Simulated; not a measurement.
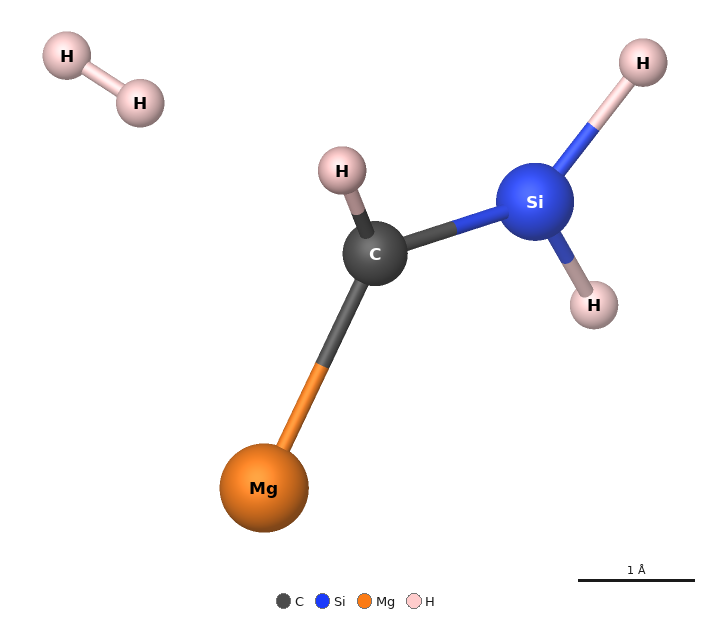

A ball-and-stick model of a molecule.

State: charge −1, singlet. The geometry was computed by an optimisation with PBE-D4/def2-SVPD. No frequency run is at hand to confirm it as a minimum.

Give the formula.

Answer. CH₅MgSi⁻, 8 atoms: 1 carbon, 5 hydrogen, 1 magnesium and 1 silicon. Judged by distances it falls into 2 fragments: CH3MgSi, H2.

What is the point group of this geometry?

Answer. C1.

Run time: the calculation behind this (8 atoms in its input) took 83 s (wall time) on 2 threads of Arm Neoverse V1. The host was shared, and the program was a development build.
